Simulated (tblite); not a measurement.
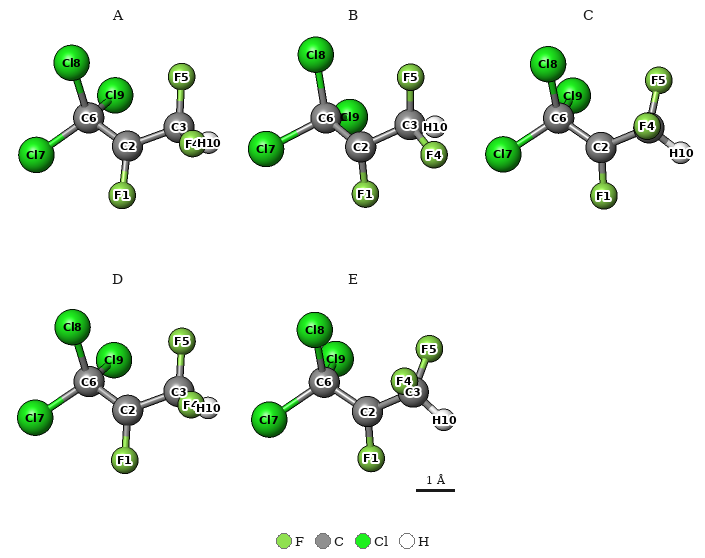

5 geometries from one relaxation of C3HCl3F3 (multiplicity 2), in shuffled order. The picture is a ball-and-stick view, seen at a tilt.

Computed with GFN2-xTB geometry optimisation, gas phase in tblite. 

**Order the frames from highest to lowest energy.**

B, A, D, C, E. They are steps 0, 67, 76, 86, 106, at +40.5 kJ/mol, +11.5 kJ/mol, +7.74 kJ/mol, +4.13 kJ/mol relative to the last. After 106 geometry steps the energy has fallen by 40.5 kJ/mol. The largest move after the best rigid fit is that of F4, 1.32 Å. By element the largest moves are F 1.32 Å, H 1.17 Å, Cl 0.70 Å, C 0.43 Å. Some distances before and after: C6–Cl9 1.781 → 1.848 Å, C3–F4 1.416 → 1.357 Å, F1–C2 1.364 → 1.336 Å, C6–Cl7 1.802 → 1.776 Å. Among the angles between lasting bonds that change: F1–C2–C6 109.0° → 117.7°, C3–C2–C6 117.8° → 126.4°, C2–C3–F5 117.5° → 111.7°. Cost: 0.78 s on 1 thread of Arm Neoverse V2 (shared host).
